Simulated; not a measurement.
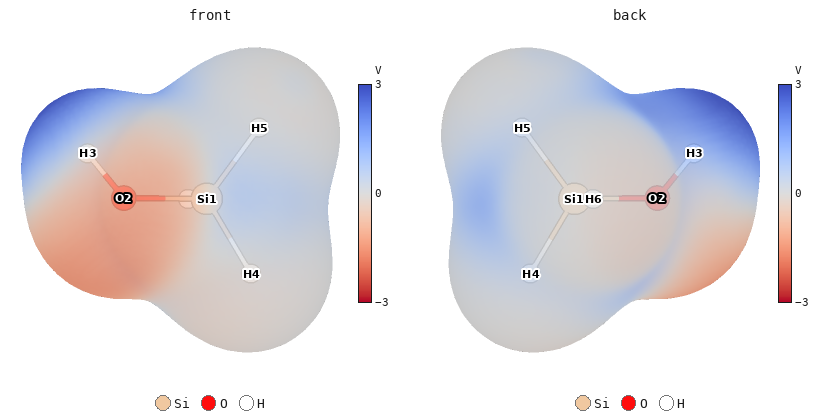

H4OSi. The electrostatic potential painted on the density surface at 0.002 e/bohr³, seen from the front and from behind; the colour scale runs from red (negative) to blue (positive).

The calculation used RKS BHLYP/6-31G* in the program.

Input

```
crystal:
  periodic: [false, false, false]
  atoms:
    - { symbol: Si, position_ang: [0.230725, -0.014938, 0.04317] }
    - { symbol: O, position_ang: [0.627077, -0.103545, 1.649459] }
    - { symbol: H, position_ang: [-0.050683, -0.190959, 2.316835] }
    - { symbol: H, position_ang: [1.620829, 0.044916, -0.363281] }
    - { symbol: H, position_ang: [-0.52941, 1.19084, -0.353753] }
    - { symbol: H, position_ang: [-0.478038, -1.207713, -0.47383] }
basis:
  gaussian: { orbitals: "6-31G*" }
hamiltonian:
  xc: { name: BHLYP }
relax:
  f_tol: 0.03
  max_steps: 50
output:
  orbitals: {}
```

Run with:

```sh
dft run input.yaml --threads 1 --pin off --max-ram 2048MiB --backend cpu --events-out ev --progress --plain --runs-dir out
```

The fields are those of the run's last geometry, not of the input's.

### Which sites attract a positive test charge, and which a negative one?

A positive charge is drawn to the negative regions and a negative charge to the positive ones. The most negative region (about −1.6 V) lies over O2, the most positive (about +2.8 V) over H3. O2 is a likely acceptor of a hydrogen bond.

Time and hardware: the BHLYP/6-31G* relaxation behind this (6 atoms in its input) took 5.6 s (wall time) on one thread of Arm Neoverse V2, with a peak memory of 0.099 GiB. The host was shared with other jobs. The program was a development build.
